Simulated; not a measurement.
# ZrNb3N: one candidate of a structure search, part 2 of 4

Where does this trial cell of ZrNb3N go when cell and atoms are let free?

DFT PBE, scalar-relativistic, plane waves, PAW. Earlier steps stand in the parts before.

## Step 3: A loose first relaxation

Input file input.yaml:

```yaml
crystal:
  lattice:
    - [2.73200067, -3.80955435, 0.0]
    - [2.73200067, 3.80955435, 0.0]
    - [0.0, 0.0, 3.55385788]
  atoms:
    - { symbol: Zr, position: [0.0, 0.0, 0.0] }
    - { symbol: Nb, position: [0.0, 0.5, 0.0] }
    - { symbol: Nb, position: [0.5, 0.0, 0.0] }
    - { symbol: Nb, position: [0.5, 0.5, 0.5] }
    - { symbol: "N", position: [0.0, 0.0, 0.5] }
basis:
  ecutwfc: 420
kpoints:
  mp_grid: { grid: [4, 4, 6] }
hamiltonian:
  xc: pbe
scf:
  occupations: { method: gaussian, width: 0.1 }
  lower_state_search: "off"
output:
  forces: true
  stress: true
  eigenvalues: true
relax:
  adjacent_minimum: "off"
  f_tol: 0.04
  max_steps: 70
  cell: { stress_tol: 0.4 }
```

Started as:

```console
dft run input.yaml --threads 1 --pin off --max-ram 2560MiB --backend cpu --events-out ev --progress --plain --runs-dir out
```

Output:

```text
Warning: RAYON_NUM_THREADS=1 ignored (pool sized by the plan → 1); use --threads N
Engine: dft, x86_64-unknown-linux-gnu
Pseudopotentials: kind: paw
Pseudopotential: Zr, paw, valence charge 12, recommended cutoff 420 eV (normal), Zr.paw
Pseudopotential: Nb, paw, valence charge 13, recommended cutoff 420 eV (normal), Nb.paw
Pseudopotential: N, paw, valence charge 5, recommended cutoff 420 eV (normal), N.paw
Functional definition: PBE
  parameter kappa = 0.804
  parameter beta = 0.06672455060314922
  exchange = pbe_x(kappa = kappa, mu = beta*pi^2/3)
  correlation = pbe_c(beta = beta)
Crystal: 5 atoms, lattice volume = 73.975 Å³
Basis set: ecut = 420 eV, 1427 PW (Γ), exchange–correlation on 64×64×48 points (8 copies of the dense FFT grid, shifted against one another)
Bands: 34, of which v1, the nominal top of the filled ones, is band 28 counted from 1 (27 counted from 0)
Symmetry: 8 space group operations
Space group: Cmmm (ITA 65), of the structure as read, at distance tolerance 4.2e-5 Å
k-points: 28 of 96
Non-local potential: Zr, projectors of the file, l = 0: 3, l = 1: 2, l = 2: 2, l = 3: 2
Non-local potential: Nb, projectors of the file, l = 0: 3, l = 1: 2, l = 2: 2, l = 3: 1
Non-local potential: N, projectors of the file, l = 0: 2, l = 1: 2, l = 2: 1
PAW form: soft (Blöchl's): semilocal exchange-correlation on the pseudo side does not see the compensation charge
PAW one-centre angular grid: Zr, 590 points (default); XC on 64 Gauss nodes
PAW one-centre angular grid: Nb, 590 points (default); XC on 64 Gauss nodes
PAW one-centre angular grid: N, 110 points (default); XC on 64 Gauss nodes
Initial density: superposition of atomic densities (neutral atoms: chi_scale 0, normalization atom), corrected by the library's trained network
Initial wavefunctions: pseudopotential atomic-orbital guess
Functional: x = pbe(κ = 0.804, μ = 0.2195149727645171), c = pbe(β = 0.06672455060314922)
SCF iter   1: F=—  HF=-18214.828109 eV  |F-HF|=—  |Δ(HF+E_count)|=         —  Δρ=3.51e-2  dr2=1.29e0  ethr=1.77e-3  ⟨swp⟩=5.1  Hψ=3822  notcnv=0
preconditioner: auto → Kerker (q_TF=auto, 2.605 Å⁻¹)  [metal: Δε(μ)=0.031 eV  Ē_g=5.039 eV  σ=0.100 eV  W_gap=0.17  n_scr=22 (ndim 8)  ℏωp=21.2 eV  f_vac=0.000  D(μ)=4.18/eV (n_scr^D=34)]
SCF iter   2: F=—  HF=-18214.713857 eV  |F-HF|=—  |Δ(HF+E_count)|=   1.14e-1  Δρ=9.63e-3  dr2=1.09e-1  ethr=1.77e-3  ⟨swp⟩=1.8  Hψ=1212  notcnv=0  defer=4
SCF iter   3: F=—  HF=-18214.701655 eV  |F-HF|=—  |Δ(HF+E_count)|=   1.22e-2  Δρ=3.48e-3  dr2=8.63e-3  ethr=1.95e-4  ⟨swp⟩=1.5  Hψ=948  notcnv=0  defer=5
SCF iter   4: F=—  HF=-18214.699871 eV  |F-HF|=—  |Δ(HF+E_count)|=   1.78e-3  Δρ=6.32e-4  dr2=2.16e-4  ethr=1.54e-5  ⟨swp⟩=2.1  Hψ=1173  notcnv=0  defer=6
SCF iter   5: F=—  HF=-18214.699836 eV  |F-HF|=—  |Δ(HF+E_count)|=   3.53e-5  Δρ=1.24e-4  dr2=1.01e-5  ethr=3.86e-7  ⟨swp⟩=2.0  Hψ=1139  notcnv=0  defer=6
SCF iter   6: F=—  HF=-18214.700046 eV  |F-HF|=—  |Δ(HF+E_count)|=   2.10e-4  Δρ=3.22e-5  dr2=8.21e-7  ethr=1.80e-8  ⟨swp⟩=2.0  Hψ=1423  notcnv=0  defer=11
SCF iter   7: F=-18214.700046 eV  HF=-18214.700046 eV  |F-HF|=8.58e-9  |Δ(HF+E_count)|=   7.17e-8  Δρ=6.26e-6  dr2=2.69e-8  ethr=1.79e-10  ⟨swp⟩=8.6  Hψ=3866  notcnv=0
SCF 1 converged in 7 iterations: F = -18214.700046 eV  dr2 = 2.69e-8
relax step   1: F+E_penalty+E_count = -18214.70004569 eV  Δ(F+E_penalty+E_count) = +0.000e0 eV  max|allowed force component| = 1.026e-29 eV/Å  Δτ_max = 0.0000 Å  P = +60.073 GPa  Ω = 73.975 Å³  (7 SCF iters, dr2 threshold 1.00e-7 eV, accepted)
Crystal: 5 atoms, lattice volume = 82.649 Å³
Basis set: ecut = 420 eV, 1613 PW (Γ), exchange–correlation on 64×64×48 points (8 copies of the dense FFT grid, shifted against one another)
Initial density: handed on by an earlier stage of this run
Initial wavefunctions: those handed on with the density
iter 1 solved again at ethr=9.53e-4 eV; its pass at ethr=3.10e-3 eV (dr2=5.34e-1 eV) is discarded
SCF iter   1: F=—  HF=-18217.374747 eV  |F-HF|=—  |Δ(HF+E_count)|=         —  Δρ=1.64e-2  dr2=5.35e-1  ethr=9.53e-4  ⟨swp⟩=1.0  Hψ=4745  notcnv=0
preconditioner: auto → Kerker (q_TF=auto, 2.557 Å⁻¹)  [metal: Δε(μ)=0.013 eV  Ē_g=4.625 eV  σ=0.100 eV  W_gap=0.07  n_scr=22 (ndim 8)  ℏωp=20.0 eV  f_vac=0.000  D(μ)=5.00/eV (n_scr^D=52)]
SCF iter   2: F=—  HF=-18217.320275 eV  |F-HF|=—  |Δ(HF+E_count)|=   5.45e-2  Δρ=8.44e-3  dr2=1.39e-1  ethr=9.53e-4  ⟨swp⟩=1.2  Hψ=957  notcnv=0
SCF iter   3: F=—  HF=-18217.297484 eV  |F-HF|=—  |Δ(HF+E_count)|=   2.28e-2  Δρ=1.35e-3  dr2=2.50e-3  ethr=2.49e-4  ⟨swp⟩=2.0  Hψ=1211  notcnv=0
SCF iter   4: F=—  HF=-18217.296988 eV  |F-HF|=—  |Δ(HF+E_count)|=   4.97e-4  Δρ=3.04e-4  dr2=1.23e-4  ethr=4.46e-6  ⟨swp⟩=2.0  Hψ=1358  notcnv=0  defer=1
SCF iter   5: F=—  HF=-18217.297190 eV  |F-HF|=—  |Δ(HF+E_count)|=   2.02e-4  Δρ=1.06e-4  dr2=1.51e-5  ethr=2.19e-7  ⟨swp⟩=2.0  Hψ=1264  notcnv=0  defer=1
SCF iter   6: F=-18217.297189 eV  HF=-18217.297189 eV  |F-HF|=4.11e-8  |Δ(HF+E_count)|=   1.07e-6  Δρ=2.30e-5  dr2=4.19e-7  ethr=8.93e-10  ⟨swp⟩=5.9  Hψ=4632  notcnv=0
SCF 2 converged in 6 iterations: F = -18217.297189 eV  dr2 = 4.19e-7
relax step   2: F+E_penalty+E_count = -18217.29718869 eV  Δ(F+E_penalty+E_count) = -2.597e0 eV  max|allowed force component| = 5.924e-29 eV/Å  Δτ_max = 0.0000 Å  P = +29.489 GPa  Ω = 82.649 Å³  energy of the carried Pulay correction = -9.292e-3 eV  (6 SCF iters, dr2 threshold 5.00e-7 eV, accepted)
Crystal: 5 atoms, lattice volume = 89.340 Å³
Basis set: ecut = 420 eV, 1745 PW (Γ), exchange–correlation on 64×64×48 points (8 copies of the dense FFT grid, shifted against one another)
iter 1 solved again at ethr=5.65e-4 eV; its pass at ethr=3.10e-3 eV (dr2=3.16e-1 eV) is discarded
SCF iter   1: F=—  HF=-18218.559186 eV  |F-HF|=—  |Δ(HF+E_count)|=         —  Δρ=1.26e-2  dr2=3.18e-1  ethr=5.65e-4  ⟨swp⟩=1.0  Hψ=4794  notcnv=0
preconditioner: auto → Kerker (q_TF=auto, 2.524 Å⁻¹)  [metal: Δε(μ)=0.024 eV  Ē_g=4.359 eV  σ=0.100 eV  W_gap=0.13  n_scr=26 (ndim 8)  ℏωp=19.2 eV  f_vac=0.000  D(μ)=5.43/eV (n_scr^D=54)]
SCF iter   2: F=—  HF=-18218.525105 eV  |F-HF|=—  |Δ(HF+E_count)|=   3.41e-2  Δρ=6.25e-3  dr2=7.87e-2  ethr=5.65e-4  ⟨swp⟩=1.1  Hψ=954  notcnv=0
SCF iter   3: F=—  HF=-18218.513197 eV  |F-HF|=—  |Δ(HF+E_count)|=   1.19e-2  Δρ=1.20e-3  dr2=1.26e-3  ethr=1.41e-4  ⟨swp⟩=2.0  Hψ=1213  notcnv=0
SCF iter   4: F=—  HF=-18218.513103 eV  |F-HF|=—  |Δ(HF+E_count)|=   9.40e-5  Δρ=4.38e-4  dr2=2.20e-4  ethr=2.25e-6  ⟨swp⟩=2.1  Hψ=1425  notcnv=0
SCF iter   5: F=—  HF=-18218.513155 eV  |F-HF|=—  |Δ(HF+E_count)|=   5.23e-5  Δρ=9.88e-5  dr2=1.51e-5  ethr=3.93e-7  ⟨swp⟩=2.0  Hψ=1166  notcnv=0
SCF iter   6: F=—  HF=-18218.513154 eV  |F-HF|=—  |Δ(HF+E_count)|=   1.22e-6  Δρ=3.26e-5  dr2=1.40e-6  ethr=2.70e-8  ⟨swp⟩=2.0  Hψ=1218  notcnv=0
SCF iter   7: F=-18218.513154 eV  HF=-18218.513154 eV  |F-HF|=6.60e-9  |Δ(HF+E_count)|=   1.59e-8  Δρ=6.19e-6  dr2=2.46e-8  ethr=8.93e-10  ⟨swp⟩=6.2  Hψ=3580  notcnv=0
SCF 3 converged in 7 iterations: F = -18218.513154 eV  dr2 = 2.46e-8
relax step   3: F+E_penalty+E_count = -18218.51315366 eV  Δ(F+E_penalty+E_count) = -1.216e0 eV  max|allowed force component| = 2.019e-29 eV/Å  Δτ_max = 0.0000 Å  P = +12.649 GPa  Ω = 89.340 Å³  energy of the carried Pulay correction = -1.593e-2 eV  (7 SCF iters, dr2 threshold 5.00e-7 eV, accepted)
[... from here on, the SCF cycles and remarks between the steps are left out ...]
relax step   4: F+E_penalty+E_count = -18219.16676531 eV  Δ(F+E_penalty+E_count) = -6.536e-1 eV  max|allowed force component| = 1.168e-29 eV/Å  Δτ_max = 0.0000 Å  P = +10.289 GPa  Ω = 89.880 Å³  energy of the carried Pulay correction = -1.678e-2 eV  (6 SCF iters, dr2 threshold 5.00e-7 eV, accepted)
relax step   5: F+E_penalty+E_count = -18219.79834207 eV  Δ(F+E_penalty+E_count) = -6.316e-1 eV  max|allowed force component| = 1.010e-29 eV/Å  Δτ_max = 0.0000 Å  P = +5.495 GPa  Ω = 92.049 Å³  energy of the carried Pulay correction = -1.906e-2 eV  (6 SCF iters, dr2 threshold 5.00e-7 eV, accepted)
relax step   6: F+E_penalty+E_count = -18220.28122766 eV  Δ(F+E_penalty+E_count) = -4.829e-1 eV  max|allowed force component| = 5.049e-30 eV/Å  Δτ_max = 0.0000 Å  P = +3.898 GPa  Ω = 92.740 Å³  energy of the carried Pulay correction = -2.004e-2 eV  (7 SCF iters, dr2 threshold 5.00e-7 eV, accepted)
relax step   7: F+E_penalty+E_count = -18220.37133768 eV  Δ(F+E_penalty+E_count) = -9.011e-2 eV  max|allowed force component| = 1.010e-29 eV/Å  Δτ_max = 0.0000 Å  P = +0.511 GPa  Ω = 95.097 Å³  energy of the carried Pulay correction = -2.235e-2 eV  (7 SCF iters, dr2 threshold 5.00e-7 eV, accepted)
relax step   8: F+E_penalty+E_count = -18220.39343735 eV  Δ(F+E_penalty+E_count) = -2.210e-2 eV  max|allowed force component| = 1.262e-29 eV/Å  Δτ_max = 0.0000 Å  P = +0.181 GPa  Ω = 95.238 Å³  energy of the carried Pulay correction = -2.239e-2 eV  (6 SCF iters, dr2 threshold 5.00e-7 eV, accepted)
relax step   9: F+E_penalty+E_count = -18220.72135540 eV  Δ(F+E_penalty+E_count) = -3.279e-1 eV  max|allowed force component| = 8.993e-30 eV/Å  Δτ_max = 0.0000 Å  P = +3.619 GPa  Ω = 95.238 Å³  stress off target by 7.29e0 GPa  SCF on the basis re-selected at this cell (its energy is not comparable with the rows above)  (7 SCF iters)
relax step  10: F+E_penalty+E_count = -18220.81926653 eV  Δ(F+E_penalty+E_count) = -9.791e-2 eV  max|allowed force component| = 2.019e-29 eV/Å  Δτ_max = 0.0000 Å  P = +0.799 GPa  Ω = 98.389 Å³  energy of the carried Pulay correction = -2.537e-3 eV  (7 SCF iters, dr2 threshold 5.00e-7 eV, accepted)
relax step  11: F+E_penalty+E_count = -18220.83069847 eV  Δ(F+E_penalty+E_count) = -1.143e-2 eV  max|allowed force component| = 2.090e-28 eV/Å  Δτ_max = 0.0000 Å  P = +0.228 GPa  Ω = 99.535 Å³  energy of the carried Pulay correction = -3.600e-3 eV  (6 SCF iters, dr2 threshold 5.00e-7 eV, accepted)
relax step  12: F+E_penalty+E_count = -18220.83082214 eV  Δ(F+E_penalty+E_count) = -1.237e-4 eV  max|allowed force component| = 1.010e-29 eV/Å  Δτ_max = 0.0000 Å  P = -0.062 GPa  Ω = 99.837 Å³  energy of the carried Pulay correction = -3.881e-3 eV  (6 SCF iters, dr2 threshold 5.00e-7 eV, accepted)
iter 1 solved again at ethr=3.85e-8 eV; its pass at ethr=3.10e-3 eV (dr2=2.16e-5 eV) is discarded
SCF iter   1: F=—  HF=-18220.835789 eV  |F-HF|=—  |Δ(HF+E_count)|=         —  Δρ=2.15e-4  dr2=8.92e-6  ethr=3.85e-8  ⟨swp⟩=3.4  Hψ=6567  notcnv=0
preconditioner: auto → Kerker (q_TF=auto, 2.478 Å⁻¹)  [metal: Δε(μ)=0.030 eV  Ē_g=4.384 eV  σ=0.100 eV  W_gap=0.17  n_scr=26 (ndim 8)  ℏωp=18.2 eV  f_vac=0.000  D(μ)=4.10/eV (n_scr^D=36)]
SCF iter   2: F=—  HF=-18220.835849 eV  |F-HF|=—  |Δ(HF+E_count)|=   5.98e-5  Δρ=1.08e-4  dr2=1.41e-6  ethr=1.59e-8  ⟨swp⟩=2.0  Hψ=1165  notcnv=0
SCF iter   3: F=—  HF=-18220.835859 eV  |F-HF|=—  |Δ(HF+E_count)|=   1.05e-5  Δρ=1.73e-5  dr2=4.84e-8  ethr=2.51e-9  ⟨swp⟩=2.0  Hψ=1277  notcnv=0
iter 4 did not close the SCF: its close was put off for the readings that it lacked (scf_convergence_deferred on its scf_iter line)
SCF iter   4: F=-18220.835860 eV  HF=-18220.835860 eV  |F-HF|=6.69e-10  |Δ(HF+E_count)|=   2.85e-7  Δρ=1.21e-6  dr2=2.06e-9  ethr=8.65e-11  ⟨swp⟩=2.0  Hψ=1290  notcnv=0
iter 5 did not close the SCF: its close was put off for the readings that it lacked (scf_convergence_deferred on its scf_iter line)
SCF iter   5: F=-18220.835860 eV  HF=-18220.835860 eV  |F-HF|=1.42e-10  |Δ(HF+E_count)|=  2.07e-10  Δρ=3.63e-7  dr2=3.09e-10  ethr=3.67e-12  ⟨swp⟩=2.2  Hψ=1183  notcnv=0
SCF iter   6: F=-18220.835860 eV  HF=-18220.835860 eV  |F-HF|=1.46e-11  |Δ(HF+E_count)|=  4.73e-11  Δρ=1.08e-7  dr2=1.99e-11  ethr=1.00e-12  ⟨swp⟩=2.0  Hψ=2761  notcnv=0
SCF 13 converged in 6 iterations: F = -18220.835860 eV  dr2 = 1.99e-11
relax step  13: F+E_penalty+E_count = -18220.83585951 eV  Δ(F+E_penalty+E_count) = -5.037e-3 eV  max|allowed force component| = 9.309e-30 eV/Å  Δτ_max = 0.0000 Å  P = -0.057 GPa  Ω = 99.837 Å³  stress off target by 1.24e-1 GPa  SCF on the basis re-selected at this cell (its energy is not comparable with the rows above)  (6 SCF iters)
basis re-selected at this cell: Δ(F+E_penalty+E_count) = -5.037e-3 eV, ΔP = +0.005 GPa vs the last step (what re-selecting the basis moved, of the pressure what is left beyond the Pulay correction that the steps carried, after the strain that the cell walked since its last selection, with what the two solves' SCF thresholds leave and, on support functions, any second-order correction that the steps lacked; it is no measure of the basis error at this ecutwfc). This SCF's stress stands 1.24e-1 GPa from its target on what of the cell is left free (relax.cell.stress_tol is 4.00e-1 GPa) and its largest allowed force component is 9.31e-30 eV/Å (relax.f_tol is 4.00e-2 eV/Å): within both
SCF converged after 6 iterations
Free energy (F): -18220.835860 eV
Harris-Foulkes:  -18220.835860 eV  (|F-HF|=1.46e-11)
Internal energy: -18220.815333 eV  (E = F + TS)
E sigma→0 (E₀):  -18220.825596 eV
Entropy (-TS):   -0.020526 eV (-4.105 meV/atom)
Fermi energy:    13.071622 eV
--- Per-component energies (eV) ---
  E_band       = -486.026802
  E_kinetic    = 1645.135389
  E_local      = -3767.588733  (includes V_loc(G=0)·N_el)
  E_nonlocal   = 490.891257
  E_hartree    = 1234.812241
  E_xc         = -744.265366
  E_vxc        = -900.727310  (∫ρ·V_xc dr)
  E_paw        = -12302.631482  (= ΣΔE_a)
  E_vpaw       = -423.362073  (= ΣTr[D̂ρ^β])
  E_aug_tail   = 0.000130  (compensation charges beyond the density's cutoff)
  E_ewald      = -4777.168770
  E_smearing   = -0.020526  (= −TS)
  E_closure    = 0.000000  (closes the sum)
  Σ components = -18220.835860   (vs F -18220.835860, Δ=0.00e0)
--- Forces (eV/Å), atoms counted from 1 ---
  atom   1  Zr     0.00000000     0.00000000     0.00000000
  atom   2  Nb     0.00000000     0.00000000     0.00000000
  atom   3  Nb     0.00000000     0.00000000     0.00000000
  atom   4  Nb     0.00000000     0.00000000     0.00000000
  atom   5  N      0.00000000     0.00000000     0.00000000
  max |Σ_I F_I| component: 1.66e-29 eV/Å
--- Stress (GPa, compression-positive) ---
       -0.123722       0.000000       0.000000
        0.000000      -0.000969       0.000000
        0.000000       0.000000      -0.044843
  P = ⅓ Tr σ = -0.0565 GPa (-0.565 kbar)
--- Band table (eV; the first three rows and the last of 28) ---
  k-point 0: bands = ["-42.2255", "-42.0303", "-41.2726", "-34.8942", "-19.9153", "-18.3443", "-18.2588", "-18.1549", "-18.0493", "-18.0165", "-17.4685", "-17.4478", "-15.8677", "-13.1628", "-13.0999", "-12.9828", "-1.3799", "8.4767", "8.9805", "9.9409", "10.4499", "10.4554", "10.5652", "10.6246", "11.2662", "11.2787", "11.5429", "12.1446", "13.6138", "13.6284", "15.2505", "15.3087", "15.4993", "15.5887"]
  k-point 1: bands = ["-42.2250", "-42.0302", "-41.2725", "-34.8935", "-19.9145", "-18.3362", "-18.2549", "-18.1546", "-18.0568", "-18.0277", "-17.4728", "-17.4488", "-15.8675", "-13.2212", "-13.0977", "-12.9863", "-1.0271", "8.7278", "9.0415", "9.5885", "9.9530", "9.9826", "10.6251", "10.8635", "11.0420", "11.4419", "11.9152", "12.0737", "13.6340", "13.7528", "14.2646", "15.2679", "15.3436", "15.9971"]
  k-point 2: bands = ["-42.2242", "-42.0301", "-41.2721", "-34.8921", "-19.9128", "-18.3186", "-18.2470", "-18.1519", "-18.0733", "-18.0521", "-17.4815", "-17.4508", "-15.8673", "-13.3342", "-13.0933", "-12.9934", "-0.2154", "8.8472", "8.9920", "9.1105", "9.4542", "9.5555", "9.9871", "10.4320", "11.4237", "11.8573", "12.4192", "12.6924", "13.4574", "13.5992", "14.1507", "14.9222", "14.9420", "15.7766"]
  k-point 27: bands = ["-42.2237", "-42.0294", "-41.2720", "-34.8948", "-19.9006", "-18.3327", "-18.2447", "-18.1868", "-18.0395", "-17.9774", "-17.4839", "-17.4353", "-15.8662", "-13.3929", "-13.2338", "-13.0325", "0.2712", "8.2302", "9.0387", "9.3405", "9.7416", "9.9425", "10.0304", "11.3148", "11.4102", "11.9599", "12.4402", "12.6354", "14.0456", "14.0662", "14.3613", "14.4585", "14.4897", "15.3271"]
--- Relaxed structure (11 steps of the walk, 11 accepted, 2 SCFs on fresh bases) ---
  F+E_penalty+E_count = -18220.83585951 eV   max|allowed force component| = 9.309e-30 eV/Å   (the final SCF, on the basis selected at the relaxed cell)
  cell:  # Å, volume = 99.8365 Å³
    - [2.353066159606809, -5.206739863502458, 0.0]
    - [2.353066159606809, 5.206739863502458, 0.0]
    - [0.0, 0.0, 4.074360874777723]
  atoms:
    - { symbol: Zr, position: [-1.6765908035335223e-35, -1.2974263854460294e-35, 0.0] }
    - { symbol: Nb, position: [0.0, 0.5, 0.0] }
    - { symbol: Nb, position: [0.5, 0.0, 0.0] }
    - { symbol: Nb, position: [0.5, 0.5, 0.5] }
    - { symbol: N, position: [8.578975289880457e-37, 4.649541709862974e-36, 0.5] }
```

Run time: 25 s. Hardware: 1 thread of AMD EPYC 9R45 (Zen 5), shared host; peak memory 0.46 GiB.

The steps of the relaxation:

```csv
step,energy from step 1 (eV/cell),largest force component (eV/Å),pressure (GPa),volume (Å³)
1,0.0000,0.0000,60.07,73.98
2,-2.5971,0.0000,29.49,82.65
3,-3.8131,0.0000,12.65,89.34
4,-4.4667,0.0000,10.29,89.88
5,-5.0983,0.0000,5.49,92.05
6,-5.5812,0.0000,3.90,92.74
7,-5.6713,0.0000,0.51,95.10
8,-5.6934,0.0000,0.18,95.24
9,-6.0213,0.0000,3.62,95.24
10,-6.1192,0.0000,0.80,98.39
11,-6.1307,0.0000,0.23,99.53
12,-6.1308,0.0000,-0.06,99.84
13,-6.1358,0.0000,-0.06,99.84
```

Step 1 is the start. Steps 9, 13 each repeat the geometry before them on a plane-wave basis chosen anew, so the energy can jump there without any move.

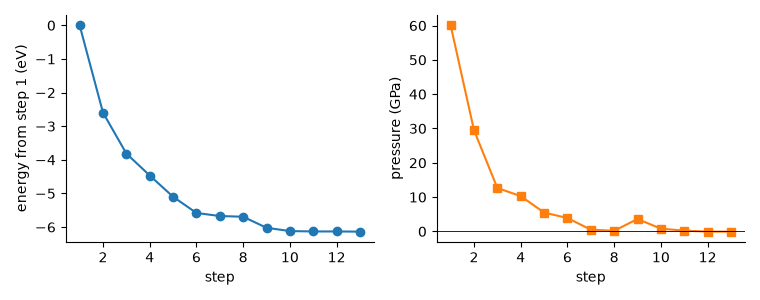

Energy and pressure along the relaxation.

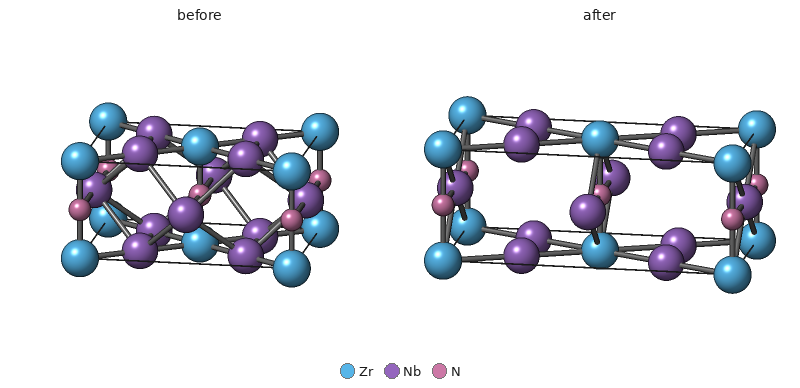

Before and after, at one scale.

Lengths and angles in the start's conventional setting:

|  | before | after | change |
| --- | --- | --- | --- |
| a (Å) | 5.464 | 4.706 | -13.9 % |
| b (Å) | 7.619 | 10.413 | +36.7 % |
| c (Å) | 3.554 | 4.074 | +14.6 % |
| volume (Å³/atom) | 14.80 | 19.97 | +35.0 % |
| shortest distance (Å) | 1.777 | 2.037 | +14.6 % |
| space group (0.01 Å) | Cmmm | Cmmm | same |

The run keeps the 8 symmetry operations of the start, so it could not have lowered the symmetry.

(Continued in part 3 of 4.)
